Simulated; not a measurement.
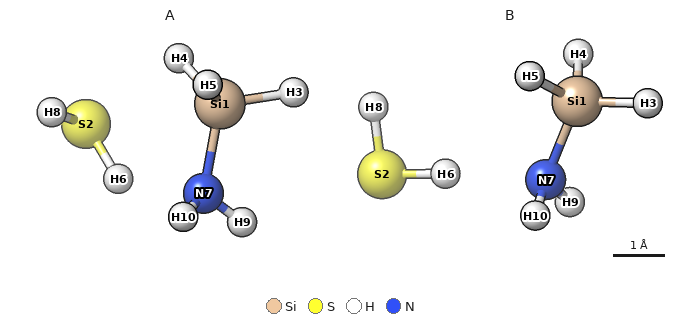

Two geometries of SiNH7S, drawn at one scale. One is the start of a relaxation, the other its converged end. The picture is a ball-and-stick view, seen at a tilt.

Level of theory: UKS PBE0/def2-SVP. Set-up: collinear spin; force threshold 0.03 eV/Å; at most 50 steps.

### Which geometry has the lower energy?

Structure B is the relaxed one. The run was meant to prepare an end point of a later path (reaction) calculation, from a guessed geometry; whether the relaxed structure still is that end point isn't judged here. Over 23 geometry steps the energy falls by 29.9 kJ/mol. Largest force component: 0.82 eV/Å at the start, 0.029 eV/Å at the end. The largest move after the best rigid fit is that of S2, 1.37 Å. By element the largest moves are S 1.37 Å, H 1.18 Å, Si 0.38 Å, N 0.36 Å. Among the contacts that change: Si1–N7 1.793 → 1.748 Å, Si1–H4 1.475 → 1.492 Å, S2–H6 1.355 → 1.365 Å, Si1–H5 1.497 → 1.492 Å. Among the angles between lasting bonds that change: H4–Si1–N7 116.3° → 107.6°, H3–Si1–N7 107.5° → 115.4°, H4–Si1–H5 108.3° → 110.7°. Among other motions, groups turn about Si1–N7 by about 60°.

Limits of the set-up: the start holds two separate molecules, 2.3 Å apart at their closest, whose relative position is a soft coordinate and is computed without a dispersion correction.

Time and hardware: the PBE0/def2-SVP relaxation behind this (10 atoms in its input) took 46 s of wall time on 2 threads of Intel Xeon Platinum 8488C (Sapphire Rapids), with a peak memory of 0.24 GiB. Command: `dft run input.yaml --threads 2 --pin off --max-ram 3072MiB --backend cpu --events-out ev --progress --plain --runs-dir out`. The host was shared, so the time is rough. The program was a development build.
